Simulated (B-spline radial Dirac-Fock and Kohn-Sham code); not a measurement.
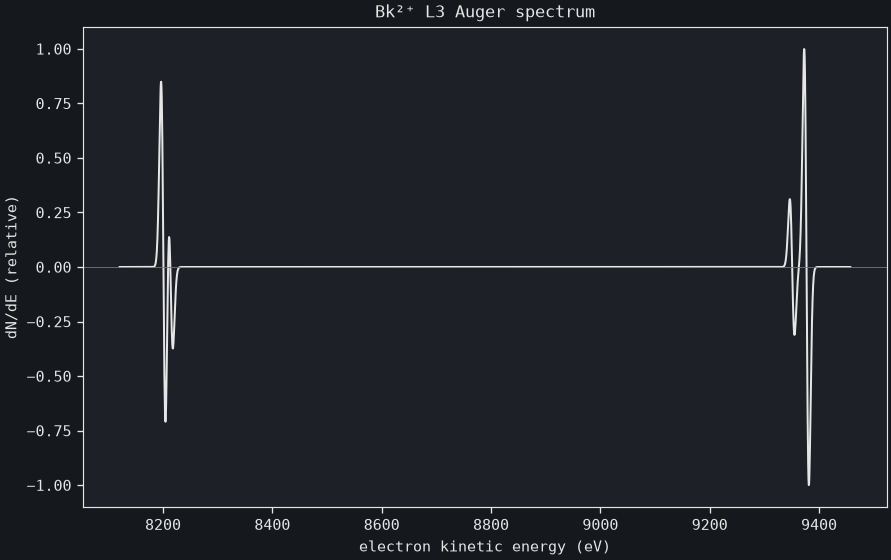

Figure. The Auger multiplet of an L3 hole with both final holes in M23, broadened by 10 eV full width and differentiated. Kinetic energies count from the vacuum level; very weak lines are left out. Lines are named by their largest jj component, which in light atoms can differ from the customary names. The figure is for the ion Bk²⁺, configuration [Rn] 5f9, inside a Watson sphere of charge −2 and radius 1.8 Å that stands in for a crystal. Level of theory: Dirac–Fock ΔSCF energies in intermediate coupling of the two holes, Coulomb rates, valence shells as spectators; calculated with a B-spline radial code.

The strongest line is L3-M3M3 J=2 at 9.3771 keV (40 % of the multiplet), followed by L3-M2M3 J=2 at 8.2007 keV (34 %), L3-M2M3 J=1 at 8.2137 keV (15 %), L3-M3M3 J=0 at 9.3508 keV (12 %). The lines shown span 8.201 keV to 9.377 keV.
